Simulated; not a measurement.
# V_Si (0) in a 96-atom cell of SiO2 (P4_2/mnm)

Wanted: the geometry of V_Si at charge 0 in SiO2 (P4_2/mnm), and the states that it brings. We take a cell of 96 host atoms with 1 Si taken out.

Method: plane-wave PAW DFT, r2SCAN; relaxation and single points of a defect supercell.

## 1. Set-up

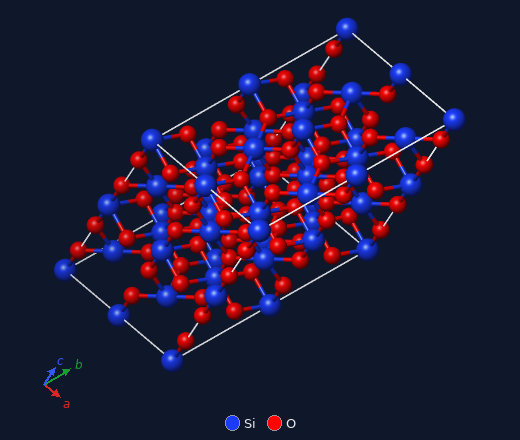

The cell as given, from a free direction (silicon blue, oxygen red). Some periodic images of atoms are drawn too.

The cell holds 95 atoms: 31 Si and 64 O. Its edges and angles: a = 9.926 Å, b = 9.926 Å, c = 11.836 Å, α = 53.4°, β = 53.4°, γ = 73.2°. It derives from SiO2 (space group P4_2/mnm). Nearest the centre at fractional (0.500, 0.500, 0.500): O24 at 1.76 Å, O22 at 1.76 Å, O83 at 1.76 Å, O81 at 1.76 Å, O88 at 1.81 Å, O79 at 1.81 Å, Si74 at 2.67 Å, Si14 at 2.67 Å.

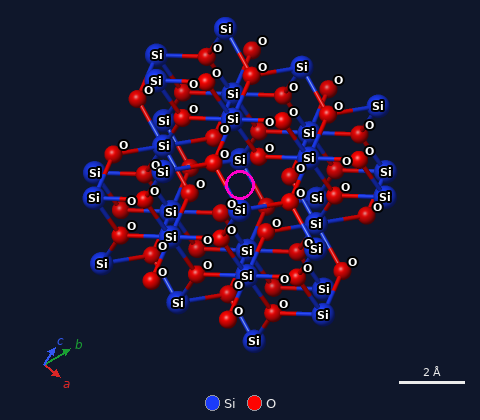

The atoms within 5 Å of the centre. A ring marks the centre wherever it is empty.

The host's dielectric constants go in as inputs: (3.41, 3.41, 3.58) for the electrons alone, (11.60, 11.60, 9.01) with the ions, computed on the host (DFPT, PBEsol, on the r2SCAN cell), and a cell off the functional's own equilibrium shifts the ionic part.

The cell's shortest repeat is 9.9 Å.

## 2. Relaxation, r2SCAN

Each atom starts 0.05 Å or so off its site in a random direction: a symmetric start keeps its symmetry, and would miss off-centre moves and Jahn–Teller distortions. Forces are taken at one point at (¼, ¼, ¼).

The input, q0.relax/input.yaml:

```yaml
crystal:
  lattice:
    - [0.0, 8.36959071, 5.3368095]
    - [8.36959071, 0.0, 5.3368095]
    - [8.36959071, 8.36959071, 0.0]
  atoms:
    - { symbol: Si, position: [0.0, 0.0, 0.0] }
    - { symbol: Si, position: [0.25, 0.25, 0.25] }
[... 1 atom line left out ...]
    - { symbol: Si, position: [0.375, 0.375, 0.375] }
[... 9 atom lines left out ...]
    - { symbol: Si, position: [0.25, 0.25, 0.75] }
[... 1 atom line left out ...]
    - { symbol: Si, position: [0.375, 0.375, 0.875] }
[... 1 atom line left out ...]
    - { symbol: O, position: [0.25, 0.25, 0.90305167] }
[... 1 atom line left out ...]
    - { symbol: O, position: [0.25, 0.25, 0.59694833] }
    - { symbol: O, position: [0.02805167, 0.22194833, 0.875] }
    - { symbol: O, position: [0.27805167, 0.47194833, 0.625] }
    - { symbol: O, position: [0.22194833, 0.02805167, 0.875] }
    - { symbol: O, position: [0.47194833, 0.27805167, 0.625] }
[... 3 atom lines left out ...]
    - { symbol: Si, position: [0.375, 0.875, 0.375] }
    - { symbol: O, position: [0.0, 0.5, 0.15305167] }
    - { symbol: O, position: [0.25, 0.75, 0.40305167] }
    - { symbol: O, position: [0.0, 0.5, 0.34694833] }
[... 3 atom lines left out ...]
    - { symbol: O, position: [0.22194833, 0.52805167, 0.375] }
    - { symbol: O, position: [0.47194833, 0.77805167, 0.125] }
[... 2 atom lines left out ...]
    - { symbol: Si, position: [0.125, 0.625, 0.625] }
[... 1 atom line left out ...]
    - { symbol: O, position: [0.0, 0.5, 0.65305167] }
[... 1 atom line left out ...]
    - { symbol: O, position: [0.0, 0.5, 0.84694833] }
    - { symbol: O, position: [0.25, 0.75, 0.59694833] }
[... 2 atom lines left out ...]
    - { symbol: O, position: [0.22194833, 0.52805167, 0.875] }
    - { symbol: O, position: [0.47194833, 0.77805167, 0.625] }
[... 3 atom lines left out ...]
    - { symbol: Si, position: [0.875, 0.375, 0.375] }
    - { symbol: O, position: [0.5, 0.0, 0.15305167] }
    - { symbol: O, position: [0.75, 0.25, 0.40305167] }
    - { symbol: O, position: [0.5, 0.0, 0.34694833] }
[... 1 atom line left out ...]
    - { symbol: O, position: [0.52805167, 0.22194833, 0.375] }
    - { symbol: O, position: [0.77805167, 0.47194833, 0.125] }
[... 4 atom lines left out ...]
    - { symbol: Si, position: [0.625, 0.125, 0.625] }
[... 1 atom line left out ...]
    - { symbol: O, position: [0.5, 0.0, 0.65305167] }
[... 1 atom line left out ...]
    - { symbol: O, position: [0.5, 0.0, 0.84694833] }
    - { symbol: O, position: [0.75, 0.25, 0.59694833] }
    - { symbol: O, position: [0.52805167, 0.22194833, 0.875] }
    - { symbol: O, position: [0.77805167, 0.47194833, 0.625] }
[... 3 atom lines left out ...]
    - { symbol: Si, position: [0.75, 0.75, 0.25] }
    - { symbol: Si, position: [0.625, 0.625, 0.125] }
[... 1 atom line left out ...]
    - { symbol: O, position: [0.5, 0.5, 0.15305167] }
    - { symbol: O, position: [0.75, 0.75, 0.40305167] }
    - { symbol: O, position: [0.5, 0.5, 0.34694833] }
    - { symbol: O, position: [0.75, 0.75, 0.09694833] }
    - { symbol: O, position: [0.52805167, 0.72194833, 0.375] }
    - { symbol: O, position: [0.77805167, 0.97194833, 0.125] }
    - { symbol: O, position: [0.72194833, 0.52805167, 0.375] }
[... 2 atom lines left out ...]
    - { symbol: Si, position: [0.625, 0.625, 0.625] }
[... 1 atom line left out ...]
    - { symbol: O, position: [0.5, 0.5, 0.65305167] }
[... 1 atom line left out ...]
    - { symbol: O, position: [0.5, 0.5, 0.84694833] }
[... 4 atom lines left out ...]
    - { symbol: O, position: [0.97194833, 0.77805167, 0.625] }
  host:
    repeats: [2, 2, 2]
    atoms:
      - { symbol: Si, position: [0.0, 0.0, 0.0] }
      - { symbol: Si, position: [0.5, 0.5, 0.5] }
      # ... 10 more atoms of the perfect host
basis:
  ecutwfc: 500
  xc_grid: 2
hamiltonian:
  xc: r2scan
  pseudopotentials: { kind: paw, paw: { folder: soft_1 } }
kpoints:
  mp_grid: { grid: [1, 1, 1], shift: [0.25, 0.25, 0.25] }
scf:
  occupations: { method: fixed }
  max_iter: 80
output:
  forces: true
  charged_corrections:
    epsilon: [3.41, 3.41, 3.58]
    static_epsilon: [11.6, 11.6, 9.01]
    defect_position: [0.5, 0.5, 0.5]
relax:
  f_tol: 0.02
  max_steps: 80
  random_displacement: { amplitude: 0.05, seed: 6323 }
checkpoint:
  write: "../q0.relax.run"
  compress: false
  write_wavefunctions: true
  write_every: 100000
```

Launch:

```console
dft run input.yaml --threads 4 --pin off --max-ram 15073MiB --backend cpu --events-out ev --progress --plain --runs-dir out
```

Numbers of over 12 decimals in the logs are rounded to 6 here.

Log:

```text
[... repeated set-up lines and file paths are left out, and long positions are rounded to six places ...]
Engine: dft, aarch64-unknown-linux-gnu
Pseudopotentials: kind: paw
Pseudopotential: Si, paw, valence charge 4, recommended cutoff 500 eV (meta_gga), soft_1/Si.paw
Pseudopotential: O, paw, valence charge 6, recommended cutoff 500 eV (meta_gga), soft_1/O.paw
Functional definition: r2SCAN
  parameter k0 = 0.174
  parameter k1 = 0.065
  parameter a1 = 4.9479
  exchange = r2scan_x(k0 = k0, k1 = k1, a1 = a1)
  correlation = r2scan_c
Crystal: 95 atoms, lattice volume = 747.688 Å³
Basis set: ecut = 500 eV, 18959 PW (Γ), exchange–correlation on 150×150×180 points (8 copies of the dense FFT grid, shifted against one another)
Bands: 349, of which v1, the nominal top of the filled ones, is band 254 counted from 1 (253 counted from 0)
Symmetry: 1 space group operations
k-points: 1
Non-local potential: Si, projectors of the file, l = 0: 2, l = 1: 2, l = 2: 1
Non-local potential: O, projectors of the file, l = 0: 2, l = 1: 2, l = 2: 1
PAW form: soft (Blöchl's): semilocal exchange-correlation on the pseudo side does not see the compensation charge
PAW frozen core: Si, regenerated for the run's functional (the file was generated under x = pbe(κ = 0.804, μ = 0.219515), c = pbe(β = 0.066725))
PAW frozen core: O, regenerated for the run's functional (the file was generated under x = pbe(κ = 0.804, μ = 0.219515), c = pbe(β = 0.066725))
PAW one-centre angular grid: Si, 302 points (default); XC on 160 Gauss nodes
PAW one-centre angular grid: O, 302 points (default); XC on 160 Gauss nodes
Initial density: superposition of atomic densities (chi_scale 0.1, normalization cell, long waves kept (reshape's long-wave potential 0.32 eV rms))
Initial wavefunctions: pseudopotential atomic-orbital guess
Functional: x = r2scan, c = r2scan; τ floored in thin density (d = 2e-4 eV/Å³)
SCF iter   1: F=—  HF=-56306.770385 eV  |F-HF|=—  |Δ(HF+E_count)|=         —  Δρ=1.46e-1  dr2=1.36e2  dr2_τ=1.72e1  ethr=3.10e-3  ⟨swp⟩=6.0  Hψ=1303  notcnv=0  defer=93
preconditioner: auto → Resta (q_TF=auto, 2.558 Å⁻¹)  ε∞=3.2  [insulator: Δε(μ)=0.191 eV  Ē_g=20.661 eV  n_scr=200 (ndim 8)  ℏωp=30.6 eV  f_vac=0.000  ε∞_Penn≈3.2]
SCF iter   2: F=—  HF=-56290.394576 eV  |F-HF|=—  |Δ(HF+E_count)|=    1.64e1  Δρ=8.40e-2  dr2=6.02e1  dr2_τ=4.97e0  ethr=3.10e-3  ⟨swp⟩=4.0  Hψ=808  notcnv=0  defer=93
SCF iter   3: F=—  HF=-56298.919101 eV  |F-HF|=—  |Δ(HF+E_count)|=    8.52e0  Δρ=8.50e-2  dr2=6.30e1  dr2_τ=5.55e0  ethr=3.10e-3  ⟨swp⟩=5.0  Hψ=1005  notcnv=0  defer=93
SCF iter   4: F=—  HF=-56295.586711 eV  |F-HF|=—  |Δ(HF+E_count)|=    3.33e0  Δρ=7.52e-2  dr2=5.69e1  dr2_τ=2.74e0  ethr=3.10e-3  ⟨swp⟩=2.0  Hψ=600  notcnv=0  defer=93
SCF iter   5: F=—  HF=-56293.024113 eV  |F-HF|=—  |Δ(HF+E_count)|=    2.56e0  Δρ=5.97e-2  dr2=3.57e1  dr2_τ=1.49e0  ethr=3.10e-3  ⟨swp⟩=2.0  Hψ=553  notcnv=0  defer=93
SCF iter   6: F=—  HF=-56291.129574 eV  |F-HF|=—  |Δ(HF+E_count)|=    1.89e0  Δρ=3.88e-2  dr2=1.25e1  dr2_τ=6.77e-1  ethr=3.10e-3  ⟨swp⟩=3.0  Hψ=458  notcnv=0  defer=93
SCF iter   7: F=—  HF=-56291.562815 eV  |F-HF|=—  |Δ(HF+E_count)|=   4.33e-1  Δρ=5.02e-2  dr2=2.66e1  dr2_τ=1.53e0  ethr=2.45e-3  ⟨swp⟩=3.0  Hψ=554  notcnv=0  defer=93
SCF iter   8: F=—  HF=-56290.706453 eV  |F-HF|=—  |Δ(HF+E_count)|=   8.56e-1  Δρ=4.20e-2  dr2=1.32e1  dr2_τ=5.95e-1  ethr=2.45e-3  ⟨swp⟩=2.0  Hψ=453  notcnv=0  defer=93
SCF iter   9: F=—  HF=-56290.062017 eV  |F-HF|=—  |Δ(HF+E_count)|=   6.44e-1  Δρ=1.82e-2  dr2=2.47e0  dr2_τ=1.12e-1  ethr=2.45e-3  ⟨swp⟩=2.0  Hψ=359  notcnv=0  defer=91
SCF iter  10: F=—  HF=-56290.426115 eV  |F-HF|=—  |Δ(HF+E_count)|=   3.64e-1  Δρ=2.98e-2  dr2=8.02e0  dr2_τ=3.47e-1  ethr=4.87e-4  ⟨swp⟩=3.0  Hψ=458  notcnv=0  defer=93  recentre
SCF iter  11: F=—  HF=-56289.969463 eV  |F-HF|=—  |Δ(HF+E_count)|=   4.57e-1  Δρ=1.16e-2  dr2=1.04e0  dr2_τ=4.04e-2  ethr=4.87e-4  ⟨swp⟩=3.0  Hψ=456  notcnv=0  defer=93
SCF iter  12: F=—  HF=-56289.963108 eV  |F-HF|=—  |Δ(HF+E_count)|=   6.35e-3  Δρ=1.33e-2  dr2=1.15e0  dr2_τ=4.73e-2  ethr=2.05e-4  ⟨swp⟩=2.0  Hψ=359  notcnv=0  defer=92
SCF iter  13: F=—  HF=-56289.944979 eV  |F-HF|=—  |Δ(HF+E_count)|=   1.81e-2  Δρ=1.30e-2  dr2=1.04e0  dr2_τ=4.36e-2  ethr=2.05e-4  ⟨swp⟩=2.0  Hψ=260  notcnv=0  defer=91
SCF iter  14: F=—  HF=-56289.936390 eV  |F-HF|=—  |Δ(HF+E_count)|=   8.59e-3  Δρ=1.06e-2  dr2=1.01e0  dr2_τ=4.21e-2  ethr=2.05e-4  ⟨swp⟩=2.0  Hψ=260  notcnv=0  defer=91
SCF iter  15: F=—  HF=-56289.908620 eV  |F-HF|=—  |Δ(HF+E_count)|=   2.78e-2  Δρ=6.35e-3  dr2=3.47e-1  dr2_τ=7.26e-3  ethr=1.99e-4  ⟨swp⟩=1.0  Hψ=258  notcnv=0  defer=91
SCF iter  16: F=—  HF=-56289.897632 eV  |F-HF|=—  |Δ(HF+E_count)|=   1.10e-2  Δρ=4.48e-3  dr2=1.15e-1  dr2_τ=3.44e-3  ethr=6.83e-5  ⟨swp⟩=2.0  Hψ=260  notcnv=0  defer=91
SCF iter  17: F=—  HF=-56289.901766 eV  |F-HF|=—  |Δ(HF+E_count)|=   4.13e-3  Δρ=1.23e-2  dr2=5.68e-1  dr2_τ=2.31e-2  ethr=2.27e-5  ⟨swp⟩=2.0  Hψ=260  notcnv=0  defer=91  recentre
SCF iter  18: F=—  HF=-56289.898396 eV  |F-HF|=—  |Δ(HF+E_count)|=   3.37e-3  Δρ=3.92e-3  dr2=8.30e-2  dr2_τ=4.64e-3  ethr=2.27e-5  ⟨swp⟩=2.0  Hψ=260  notcnv=0  defer=92
SCF iter  19: F=—  HF=-56289.897520 eV  |F-HF|=—  |Δ(HF+E_count)|=   8.76e-4  Δρ=4.67e-3  dr2=1.36e-1  dr2_τ=6.51e-3  ethr=1.63e-5  ⟨swp⟩=3.0  Hψ=456  notcnv=0  defer=92
SCF iter  20: F=—  HF=-56289.892684 eV  |F-HF|=—  |Δ(HF+E_count)|=   4.84e-3  Δρ=7.88e-4  dr2=3.65e-3  dr2_τ=3.57e-4  ethr=1.63e-5  ⟨swp⟩=2.0  Hψ=359  notcnv=0  defer=91
SCF iter  21: F=—  HF=-56289.893281 eV  |F-HF|=—  |Δ(HF+E_count)|=   5.97e-4  Δρ=9.79e-4  dr2=4.03e-3  dr2_τ=2.39e-4  ethr=7.18e-7  ⟨swp⟩=2.0  Hψ=265  notcnv=0  defer=91
SCF iter  22: F=—  HF=-56289.893270 eV  |F-HF|=—  |Δ(HF+E_count)|=   1.11e-5  Δρ=6.68e-4  dr2=4.19e-3  dr2_τ=2.31e-4  ethr=7.18e-7  ⟨swp⟩=1.0  Hψ=258  notcnv=0  defer=91
SCF iter  23: F=—  HF=-56289.893279 eV  |F-HF|=—  |Δ(HF+E_count)|=   8.66e-6  Δρ=9.33e-4  dr2=4.63e-3  dr2_τ=2.01e-4  ethr=7.18e-7  ⟨swp⟩=1.0  Hψ=258  notcnv=0  defer=91
SCF iter  24: F=—  HF=-56289.893180 eV  |F-HF|=—  |Δ(HF+E_count)|=   9.88e-5  Δρ=4.14e-4  dr2=8.15e-4  dr2_τ=3.57e-5  ethr=7.18e-7  ⟨swp⟩=1.0  Hψ=258  notcnv=0  defer=91
SCF iter  25: F=—  HF=-56289.893184 eV  |F-HF|=—  |Δ(HF+E_count)|=   3.83e-6  Δρ=5.15e-4  dr2=1.20e-3  dr2_τ=6.99e-5  ethr=1.60e-7  ⟨swp⟩=1.0  Hψ=258  notcnv=0  defer=91
SCF iter  26: F=—  HF=-56289.893166 eV  |F-HF|=—  |Δ(HF+E_count)|=   1.81e-5  Δρ=1.16e-4  dr2=7.12e-5  dr2_τ=1.05e-5  ethr=1.60e-7  ⟨swp⟩=1.0  Hψ=258  notcnv=0  defer=91
[...]
SCF 1 converged in 30 iterations: F = -56289.893166 eV  dr2 = 1.86e-6
  greatest PAW one-centre occupation: 0.882 electrons in one spin orbital (limit 2), on the O atom at site 78 (counted from 0), in its partial waves of l = 0
relax step   1: F+E_penalty+E_count = -56289.89316620 eV  Δ(F+E_penalty+E_count) = +0.000e0 eV  max|allowed force component| = 4.008e0 eV/Å  Δτ_max = 0.0000 Å  (30 SCF iters, dr2 threshold 1.00e-5 eV, accepted)
[... the SCF cycles and remarks between the steps are left out from here to the last step ...]
relax step   2: F+E_penalty+E_count = -56292.54214574 eV  Δ(F+E_penalty+E_count) = -2.649e0 eV  max|allowed force component| = 2.993e0 eV/Å  Δτ_max = 0.0710 Å  (16 SCF iters, dr2 threshold 1.00e-4 eV, accepted)
relax step   3: F+E_penalty+E_count = -56294.62383396 eV  Δ(F+E_penalty+E_count) = -2.082e0 eV  max|allowed force component| = 5.744e-1 eV/Å  Δτ_max = 0.1207 Å  (15 SCF iters, dr2 threshold 1.00e-4 eV, accepted)
relax step   4: F+E_penalty+E_count = -56294.66252942 eV  Δ(F+E_penalty+E_count) = -3.870e-2 eV  max|allowed force component| = 5.586e-2 eV/Å  Δτ_max = 0.0263 Å  (11 SCF iters, dr2 threshold 2.06e-5 eV, accepted)
relax step   5: F+E_penalty+E_count = -56294.66394123 eV  Δ(F+E_penalty+E_count) = -1.412e-3 eV  max|allowed force component| = 4.513e-2 eV/Å  Δτ_max = 0.0063 Å  (10 SCF iters, accepted)
SCF iter   1: F=—  HF=-56294.663661 eV  |F-HF|=—  |Δ(HF+E_count)|=         —  Δρ=2.80e-4  dr2=6.01e-4  dr2_τ=1.50e-3  ethr=1.94e-6  ⟨swp⟩=4.0  Hψ=625  notcnv=0  defer=93
SCF iter   2: F=—  HF=-56294.664069 eV  |F-HF|=—  |Δ(HF+E_count)|=   4.08e-4  Δρ=1.05e-3  dr2=1.26e-2  dr2_τ=5.07e-4  ethr=1.18e-7  ⟨swp⟩=2.0  Hψ=553  notcnv=0  defer=91
SCF iter   3: F=—  HF=-56294.663881 eV  |F-HF|=—  |Δ(HF+E_count)|=   1.89e-4  Δρ=8.19e-4  dr2=7.62e-3  dr2_τ=2.94e-4  ethr=1.18e-7  ⟨swp⟩=2.0  Hψ=454  notcnv=0  defer=91
SCF iter   4: F=—  HF=-56294.663711 eV  |F-HF|=—  |Δ(HF+E_count)|=   1.69e-4  Δρ=2.70e-4  dr2=7.03e-4  dr2_τ=4.43e-5  ethr=1.18e-7  ⟨swp⟩=2.0  Hψ=450  notcnv=0  defer=91
SCF iter   5: F=—  HF=-56294.663668 eV  |F-HF|=—  |Δ(HF+E_count)|=   4.28e-5  Δρ=7.85e-5  dr2=5.91e-5  dr2_τ=2.96e-6  ethr=1.18e-7  ⟨swp⟩=1.0  Hψ=258  notcnv=0  defer=91
SCF iter   6: F=—  HF=-56294.664388 eV  |F-HF|=—  |Δ(HF+E_count)|=   7.20e-4  Δρ=2.25e-5  dr2=2.53e-6  dr2_τ=3.18e-7  ethr=1.16e-8  ⟨swp⟩=2.0  Hψ=263  notcnv=0  defer=91
SCF iter   7: F=—  HF=-56294.664388 eV  |F-HF|=—  |Δ(HF+E_count)|=   4.31e-7  Δρ=1.47e-5  dr2=1.36e-6  dr2_τ=1.17e-7  ethr=4.99e-10  ⟨swp⟩=2.0  Hψ=454  notcnv=0  defer=91
SCF iter   8: F=—  HF=-56294.664388 eV  |F-HF|=—  |Δ(HF+E_count)|=   3.36e-8  Δρ=1.16e-5  dr2=1.01e-6  dr2_τ=9.39e-8  ethr=2.68e-10  ⟨swp⟩=2.0  Hψ=450  notcnv=0  defer=91
SCF iter   9: F=—  HF=-56294.664388 eV  |F-HF|=—  |Δ(HF+E_count)|=   2.04e-8  Δρ=4.15e-6  dr2=1.30e-7  dr2_τ=1.86e-8  ethr=1.98e-10  ⟨swp⟩=2.0  Hψ=262  notcnv=0  defer=91
SCF iter  10: F=-56294.664388 eV  HF=-56294.664388 eV  |F-HF|=6.26e-9  |Δ(HF+E_count)|=   4.19e-9  Δρ=1.94e-6  dr2=1.95e-8  dr2_τ=3.06e-9  ethr=1.97e-11  ⟨swp⟩=4.0  Hψ=901  notcnv=0
SCF 6 converged in 10 iterations: F = -56294.664388 eV  dr2 = 1.95e-8
relax step   6: F+E_penalty+E_count = -56294.66438840 eV  Δ(F+E_penalty+E_count) = -4.472e-4 eV  max|allowed force component| = 1.763e-2 eV/Å  Δτ_max = 0.0021 Å  (10 SCF iters, accepted)
NSCF: frozen V_eff on 1 k-points
the band table was solved once a step of the walk had ended and its energy, with any forces and stress, was formed, with the checks that follow a solve (1805 applications of the Hamiltonian). They found nothing against the state; [...]
iter 1 solved again at ethr=3.85e-12 eV; its pass at ethr=3.10e-3 eV (dr2=1.96e-8 eV) is discarded
SCF iter   1: F=—  HF=-56294.664388 eV  |F-HF|=—  |Δ(HF+E_count)|=         —  Δρ=1.94e-6  dr2=1.94e-8  dr2_τ=3.05e-9  ethr=3.85e-12  ⟨swp⟩=1.0  Hψ=971  notcnv=0
SCF iter   2: F=-56294.664388 eV  HF=-56294.664388 eV  |F-HF|=7.56e-8  |Δ(HF+E_count)|=   6.30e-9  Δρ=3.00e-6  dr2=8.75e-8  dr2_τ=4.91e-9  ethr=3.83e-12  ⟨swp⟩=4.0  Hψ=805  notcnv=0
SCF 7 converged in 2 iterations: F = -56294.664388 eV  dr2 = 8.75e-8
NSCF: frozen V_eff on 1 k-points
the band table was solved once a step of the walk had ended and its energy, with any forces and stress, was formed, with the checks that follow a solve (1146 applications of the Hamiltonian). They found nothing against the state; [...]
SCF converged after 2 iterations
Free energy (F): -56294.664388 eV
Harris-Foulkes:  -56294.664388 eV  (|F-HF|=7.56e-8)
Internal energy: -56294.664388 eV  (E = F + TS)
E sigma→0 (E₀):  -56294.664388 eV
Fermi energy:    9.274547 eV
--- Per-component energies (eV) ---
  E_band       = 493.637928
  E_kinetic    = 12624.996882
  E_local      = -19639.102721  (includes V_loc(G=0)·N_el)
  E_nonlocal   = 3909.974918
  E_hartree    = 7202.114572
  E_xc         = -6289.752028
  E_vxc        = -8292.850851  (∫ρ·V_xc dr)
  E_paw        = -26672.744885  (= ΣΔE_a)
  E_vpaw       = -3009.517012  (= ΣTr[D̂ρ^β])
  E_aug_tail   = 0.019940  (compensation charges beyond the density's cutoff)
  E_vtau       = 495.887354  (kinetic-family band-sum trace: ∫τ·v_τ [+ j·A + Jᵃ·Aᵃ] dr)
  E_ewald      = -27425.757409
  E_core_change = -4.413658  (= ΣΔE_core)
  E_smearing   = -0.000000  (= −TS)
  E_closure    = -0.000000  (closes the sum)
  Σ components = -56294.664388   (vs F -56294.664388, Δ=0.00e0)
--- Forces (eV/Å), atoms counted from 1 ---
  atom   1  Si    -0.00205908    -0.00335245    -0.00208126
  atom   2  Si    -0.00206785     0.00072101     0.00136929
  [... 11 atoms left out ...]
  atom  14  Si    -0.00933915    -0.00942792    -0.01241884
  [... 7 atoms left out ...]
  atom  22  O      0.01761632    -0.00041497     0.00370903
  [... 1 atom left out ...]
  atom  24  O      0.00002795     0.00969884     0.00337014
  [... 5 atoms left out ...]
  atom  30  O      0.00189818     0.00608791    -0.00405717
  [... 23 atoms left out ...]
  atom  54  O      0.00492174     0.00359351     0.00029692
  [... 19 atoms left out ...]
  atom  74  Si     0.00930602     0.01026854     0.01434852
  [... 4 atoms left out ...]
  atom  79  O      0.00233761     0.00026541    -0.00219267
  [... 1 atom left out ...]
  atom  81  O     -0.00458284    -0.01270234    -0.00717518
  [... 1 atom left out ...]
  atom  83  O     -0.01012682     0.00145048    -0.01058515
  [... 4 atoms left out ...]
  atom  88  O     -0.00360554    -0.00076430     0.00441457
  [... 7 atoms left out ...]
  max |Σ_I F_I| component: 1.09e-3 eV/Å
--- Band table (eV) ---
  k-point 0: bands = ["-13.7155", "-13.0351", "-12.9226", "-12.8311", [... 341 left out ...] "23.6349", "23.6734", "23.7321", "23.7963"]
--- Relaxed structure (6 steps of the walk, 6 accepted, 0 SCFs on fresh bases) ---
  F+E_penalty+E_count = -56294.66438840 eV   max|allowed force component| = 1.763e-2 eV/Å
  atoms:
    - { symbol: Si, position: [-0.000558, -0.000392, 0.000550] }
    - { symbol: Si, position: [0.249123, 0.249306, 0.250646] }
    [... 11 atoms left out ...]
    - { symbol: Si, position: [0.258312, 0.258472, 0.741482] }
    [... 7 atoms left out ...]
    - { symbol: O, position: [0.259443, 0.467969, 0.636346] }
    [... 1 atom left out ...]
    - { symbol: O, position: [0.467823, 0.259579, 0.636448] }
    [... 5 atoms left out ...]
    - { symbol: O, position: [0.248757, 0.750328, 0.403044] }
    [... 23 atoms left out ...]
    - { symbol: O, position: [0.750117, 0.248953, 0.403055] }
    [... 19 atoms left out ...]
    - { symbol: Si, position: [0.740561, 0.740762, 0.259558] }
    [... 4 atoms left out ...]
    - { symbol: O, position: [0.498520, 0.498664, 0.341787] }
    [... 1 atom left out ...]
    - { symbol: O, position: [0.531061, 0.739673, 0.364670] }
    [... 1 atom left out ...]
    - { symbol: O, position: [0.739514, 0.531274, 0.364563] }
    [... 4 atoms left out ...]
    - { symbol: O, position: [0.500304, 0.500537, 0.659321] }
    [... 7 atoms left out ...]
```

Run time: 3 min. Hardware: 4 threads of Arm Neoverse V2, shared host; peak memory 2.4 GiB.

(Part 1 of 2 ends here.)

[Logs are printed without paths, hosts, clocks, repeated set-up lines and the standing remarks that a program may print on its own settings, such as how far it seeks lower states.]

[Hosts, paths, dates, database ids (printed as entryN), source tags and the programs' standing remarks are cut or masked in the printed files.]

[A defect's name tells the site on which it was built; relaxed atoms can leave that site.]

[For some hosts the program warned that the k-mesh of the response run may be too coarse for force constants and the static dielectric constant; such warnings are not shown here.]
